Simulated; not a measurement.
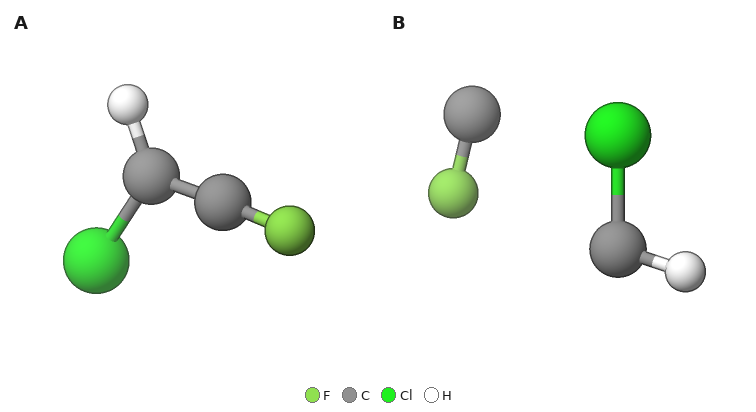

2 stationary structures of one formula. Charge +1, singlet. Geometries: PBE0-D4/def2-TZVP. Electronic energies: r2SCAN-D4/def2-TZVPP, without zero-point energy. No frequency run is at hand to confirm each as a minimum.

### Which is lowest in energy, and by how much?

A is lowest (Cs); B lies 352.2 kJ/mol above it (Cs).

Timing: of two timed runs behind this (r2SCAN-D4/def2-TZVPP), the shorter took 2.4 s of wall time and the longer 2.6 s, on 2 threads of Intel Xeon Platinum 8259CL. Shared hosts; development build.
